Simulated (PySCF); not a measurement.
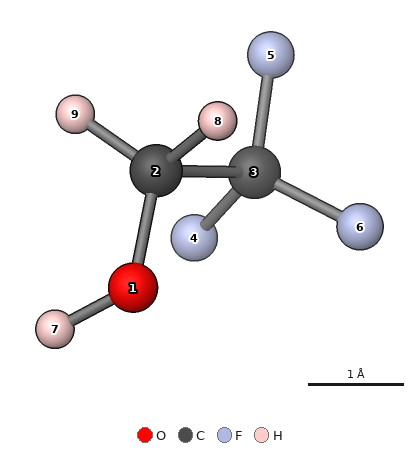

The starting structure (ball-and-stick view, seen at a tilt; atoms are numbered from 1 in the order of the input).

**Geometry relaxation, with input and output: C2H3F3O (charge +1)**

- system: C2H3F3O, charge +1, multiplicity 2
- method: PBE0-D3(BJ)/def2-SVP geometry optimisation, gas phase (PySCF 2.14.0)

Input file:
```
{"job": {"xc": "PBE0", "basis": "def2-SVP", "d3": "d3bj", "grid": 1, "kind": "geom"}, "charge": 1, "multiplicity": 2}
O     -0.289414     1.111802     1.048362
C      0.538880     0.394894     0.313632
C     -0.308041    -0.831529    -0.502563
F     -1.188707    -0.209953    -1.242520
F      0.558377    -1.476830    -1.226640
F     -0.874834    -1.591945     0.383471
H     -0.637462     1.949123     0.672808
H      1.190427    -0.221926     0.962312
H      1.063135     0.905140    -0.509715
```

The first line tells a small driver script what to run in PySCF; the rest is the geometry in Å.

Command:
```bash
OMP_NUM_THREADS=1 python <driver script> task.json out
```

Log:
```
step   0  E = -451.58562184  max force = 0.017656
step   1  E = -451.58785109  max force = 0.007500
step   2  E = -451.58828190  max force = 0.007285
step   3  E = -451.58852669  max force = 0.002895
step   4  E = -451.58864965  max force = 0.001078
step   5  E = -451.58876367  max force = 0.002259
step   6  E = -451.58880121  max force = 0.001656
step   7  E = -451.58882238  max force = 0.000390
step   8  E = -451.58882950  max force = 0.000846
step   9  E = -451.58882883  max force = 0.001889
step  10  E = -451.58882258  max force = 0.001691
step  11  E = -451.58883173  max force = 0.000737
step  12  E = -451.58883668  max force = 0.000188
optimisation converged
```

Trajectory as extended XYZ (Å, eV, eV/Å), 11 of the 13 frames kept, from step=0 to step=12:
```
9
Properties=species:S:1:pos:R:3:forces:R:3 step=0 energy=-12288.27068
O    -0.2894    1.1118    1.0484   -0.1278  -0.1534   0.2680
C     0.5389    0.3949    0.3136    0.6407   0.4177   0.1883
C    -0.3080   -0.8315   -0.5026   -0.8716  -0.9079  -0.6582
F    -1.1887   -0.2099   -1.2425    0.2860  -0.0024   0.2016
F     0.5584   -1.4768   -1.2266   -0.0572   0.4612   0.4569
F    -0.8748   -1.5919    0.3835    0.2866   0.3137  -0.0724
H    -0.6375    1.9491    0.6728    0.1254  -0.0870  -0.2483
H     1.1904   -0.2219    0.9623   -0.1486  -0.1497   0.0026
H     1.0631    0.9051   -0.5097   -0.1336   0.1079  -0.1386
9
Properties=species:S:1:pos:R:3:forces:R:3 step=1 energy=-12288.33134
O    -0.2496    1.3394    0.7548   -0.0575   0.1703  -0.1033
C     0.5772    0.4331    0.2913    0.0749   0.2966   0.2029
C    -0.3923   -0.9115   -0.3671    0.1344   0.0943   0.3857
F    -0.9444   -0.4424   -1.4336   -0.0401  -0.1364  -0.0151
F     0.4968   -1.8175   -0.5748   -0.0899  -0.1152  -0.2438
F    -1.2185   -1.1985    0.5754   -0.1490  -0.1535  -0.1794
H    -0.4601    2.0682    0.1317    0.0678  -0.1275   0.0563
H     1.0469   -0.1386    1.1081    0.0142  -0.0286   0.0029
H     1.1977    0.6951   -0.5780    0.0452   0.0000  -0.1063
9
Properties=species:S:1:pos:R:3:forces:R:3 step=2 energy=-12288.34306
O    -0.2470    1.3639    0.7542    0.0159  -0.0622  -0.0297
C     0.5807    0.4497    0.3076    0.0135   0.1155   0.0322
C    -0.3889   -0.9176   -0.3556   -0.2348  -0.3746  -0.0654
F    -0.9543   -0.4562   -1.4180   -0.0306   0.2564  -0.1119
F     0.4858   -1.8274   -0.6084    0.1592   0.0724   0.0733
F    -1.2314   -1.2497    0.5573    0.1233   0.0819   0.0873
H    -0.4440    2.0775    0.1140   -0.0054  -0.0026  -0.0030
H     1.0543   -0.1169    1.1268   -0.0298  -0.0224   0.0303
H     1.1984    0.7039   -0.5702   -0.0113  -0.0644  -0.0132
9
Properties=species:S:1:pos:R:3:forces:R:3 step=4 energy=-12288.35307
O    -0.2559    1.3598    0.7527    0.0307  -0.0123  -0.0178
C     0.5784    0.4474    0.3221    0.0298   0.0554   0.0492
C    -0.3901   -0.9198   -0.3659   -0.0125  -0.0117  -0.0424
F    -0.9651   -0.4113   -1.4054    0.0060  -0.0475   0.0546
F     0.5056   -1.8005   -0.6455   -0.0488   0.0279  -0.0316
F    -1.2089   -1.2763    0.5555    0.0182  -0.0121  -0.0335
H    -0.4476    2.0664    0.1038   -0.0141   0.0034   0.0031
H     1.0365   -0.1251    1.1465   -0.0238   0.0121   0.0050
H     1.2008    0.6867   -0.5561    0.0147  -0.0153   0.0132
9
Properties=species:S:1:pos:R:3:forces:R:3 step=5 energy=-12288.35617
O    -0.2582    1.3593    0.7568    0.0077   0.0228   0.0005
C     0.5801    0.4465    0.3418    0.0109  -0.0179   0.0210
C    -0.3915   -0.9191   -0.3808    0.0495   0.1162  -0.0752
F    -0.9853   -0.3756   -1.3915    0.0227  -0.0969   0.0557
F     0.5113   -1.7755   -0.7029   -0.0550  -0.0065  -0.0369
F    -1.1893   -1.3126    0.5405   -0.0481  -0.0351   0.0167
H    -0.4457    2.0614    0.1018   -0.0031  -0.0010   0.0058
H     1.0172   -0.1328    1.1720   -0.0086   0.0062   0.0002
H     1.2151    0.6756   -0.5299    0.0240   0.0121   0.0122
9
Properties=species:S:1:pos:R:3:forces:R:3 step=6 energy=-12288.35719
O    -0.2545    1.3596    0.7610   -0.0045   0.0210   0.0021
C     0.5822    0.4442    0.3497    0.0001  -0.0300   0.0063
C    -0.3946   -0.9164   -0.3892    0.0332   0.0852  -0.0579
F    -0.9947   -0.3641   -1.3903    0.0182  -0.0532   0.0366
F     0.5056   -1.7684   -0.7273   -0.0185  -0.0108  -0.0220
F    -1.1867   -1.3221    0.5319   -0.0464  -0.0179   0.0278
H    -0.4378    2.0630    0.1063    0.0054  -0.0016   0.0033
H     1.0079   -0.1405    1.1816   -0.0029  -0.0042  -0.0015
H     1.2263    0.6721   -0.5157    0.0154   0.0115   0.0053
9
Properties=species:S:1:pos:R:3:forces:R:3 step=7 energy=-12288.35777
O    -0.2455    1.3594    0.7669   -0.0089   0.0031   0.0021
C     0.5854    0.4381    0.3568   -0.0073  -0.0201  -0.0133
C    -0.4013   -0.9105   -0.3987    0.0008   0.0126  -0.0032
F    -1.0028   -0.3503   -1.3922   -0.0005   0.0154  -0.0054
F     0.4918   -1.7648   -0.7492    0.0123  -0.0052   0.0055
F    -1.1931   -1.3219    0.5218   -0.0101   0.0041   0.0105
H    -0.4191    2.0673    0.1145    0.0123   0.0001   0.0014
H     0.9973   -0.1564    1.1884    0.0000  -0.0099   0.0010
H     1.2408    0.6664   -0.5004    0.0014  -0.0001   0.0015
9
Properties=species:S:1:pos:R:3:forces:R:3 step=8 energy=-12288.35796
O    -0.2354    1.3581    0.7723   -0.0075  -0.0049   0.0032
C     0.5882    0.4305    0.3615   -0.0086  -0.0129  -0.0212
C    -0.4088   -0.9039   -0.4061   -0.0143  -0.0271   0.0368
F    -1.0068   -0.3349   -1.3955   -0.0096   0.0435  -0.0274
F     0.4770   -1.7631   -0.7625    0.0225  -0.0010   0.0130
F    -1.2038   -1.3157    0.5126    0.0097   0.0153  -0.0081
H    -0.3972    2.0718    0.1232    0.0120   0.0029   0.0007
H     0.9884   -0.1738    1.1917    0.0009  -0.0094   0.0027
H     1.2521    0.6582   -0.4894   -0.0051  -0.0065   0.0003
9
Properties=species:S:1:pos:R:3:forces:R:3 step=10 energy=-12288.35777
O    -0.1871    1.3485    0.8005    0.0033  -0.0160   0.0053
C     0.5976    0.3909    0.3802   -0.0066   0.0109  -0.0129
C    -0.4442   -0.8708   -0.4373   -0.0318  -0.0718   0.0869
F    -1.0104   -0.2547   -1.4161   -0.0165   0.0595  -0.0513
F     0.4112   -1.7549   -0.8083    0.0213   0.0025   0.0120
F    -1.2649   -1.2761    0.4631    0.0399   0.0223  -0.0449
H    -0.2898    2.0906    0.1716    0.0011   0.0049   0.0006
H     0.9474   -0.2565    1.2009    0.0014  -0.0017   0.0055
H     1.2938    0.6102   -0.4469   -0.0121  -0.0106  -0.0011
9
Properties=species:S:1:pos:R:3:forces:R:3 step=11 energy=-12288.35802
O    -0.1868    1.3486    0.8007    0.0005  -0.0085   0.0056
C     0.5970    0.3907    0.3799   -0.0033   0.0032  -0.0015
C    -0.4443   -0.8712   -0.4366   -0.0094  -0.0233   0.0379
F    -1.0094   -0.2528   -1.4160    0.0012   0.0192  -0.0196
F     0.4128   -1.7543   -0.8065    0.0036   0.0028   0.0016
F    -1.2650   -1.2765    0.4624    0.0104   0.0071  -0.0242
H    -0.2900    2.0907    0.1718    0.0007   0.0027   0.0007
H     0.9476   -0.2562    1.2008    0.0012   0.0006   0.0012
H     1.2917    0.6084   -0.4486   -0.0049  -0.0037  -0.0017
9
Properties=species:S:1:pos:R:3:forces:R:3 step=12 energy=-12288.35816
O    -0.1875    1.3488    0.8004    0.0003  -0.0035   0.0043
C     0.5965    0.3914    0.3784   -0.0015   0.0006   0.0053
C    -0.4436   -0.8722   -0.4346    0.0006  -0.0005   0.0016
F    -1.0069   -0.2550   -1.4167    0.0059   0.0028  -0.0007
F     0.4144   -1.7557   -0.8017   -0.0009   0.0004  -0.0008
F    -1.2656   -1.2758    0.4632   -0.0033   0.0001  -0.0097
H    -0.2922    2.0909    0.1718   -0.0003   0.0000   0.0007
H     0.9501   -0.2539    1.1993    0.0006   0.0001  -0.0002
H     1.2885    0.6088   -0.4523   -0.0012   0.0001  -0.0006
```

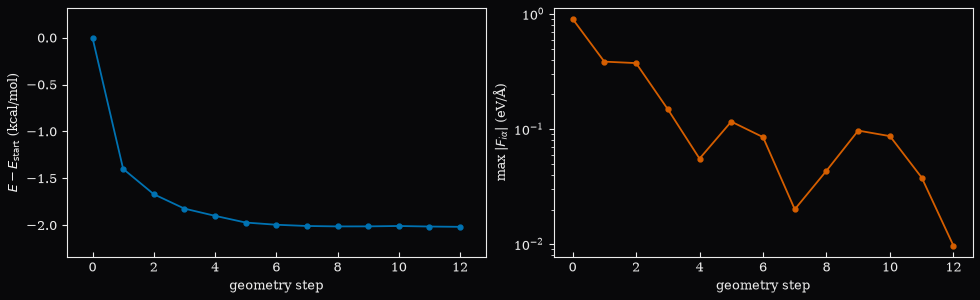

Progress of the relaxation, step by step (steps are counted from 0).

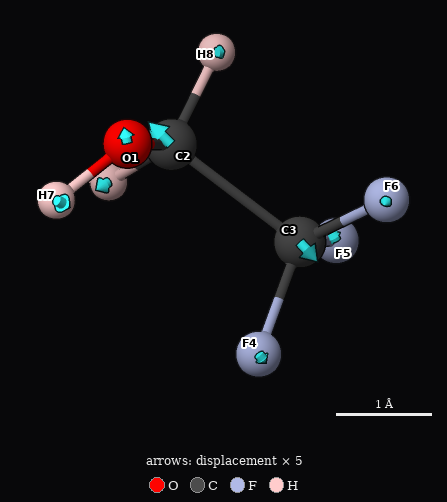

The starting structure with the displacements as teal arrows, magnified 5 times (ball-and-stick view, seen at a tilt). The two geometries are laid on each other by the best rigid fit. The atom that moves furthest after the best rigid fit is C2 (0.071 Å). By element the largest moves are C 0.071 Å, H 0.048 Å, O 0.037 Å, F 0.029 Å. Among the contacts that change: C2–C3 1.699 → 1.827 Å, C3–F4 1.307 → 1.289 Å, C3–F6 1.298 → 1.282 Å, C3–F5 1.301 → 1.285 Å. Among the angles that change: C2–C3–F5 107.1° → 102.9°, C2–O1–H7 118.2° → 114.4°, H8–C2–H9 114.6° → 118.4°. After 12 geometry steps the energy has fallen by 2.02 kcal/mol. Largest force component: 0.91 eV/Å at the start, 0.0097 eV/Å at the end. (Atoms are counted from 1 in the order of the input.)

Key numbers:

```csv
quantity,value
outcome,converged
total energy,−451.588837 hartree
⟨S²⟩,0.754
point group,C1
hardware,"1 CPU thread, shared host"
wall time,65 s
peak memory,0.42 GiB
```

Hardware used: one thread of Arm Neoverse V1. The machine was shared with other jobs.
